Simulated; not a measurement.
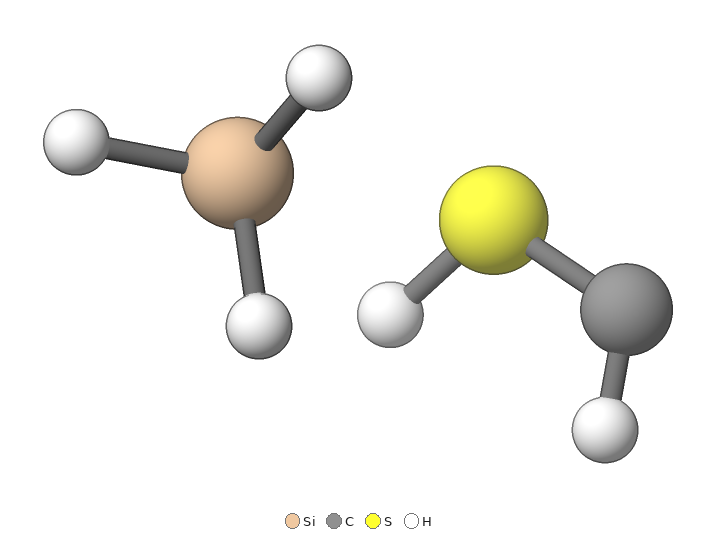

Charge −1, singlet. The computed structure is the end point of a PBE0-D4/def2-TZVPD optimisation. No frequency run is at hand to confirm it as a minimum. Method: RKS PBE0-D4/def2-TZVPPD.

Q: Give the HOMO energy (Kohn–Sham orbital) at this level.

A: −0.48 eV.

Q: Give the dispersion correction at this level.

A: −15.8 kJ/mol.

The PBE0-D4/def2-TZVPPD run behind this (8 atoms in its input) needed 3 s on 2 threads of Arm Neoverse V2. The host was shared, so the time is rough. The program was a development build.
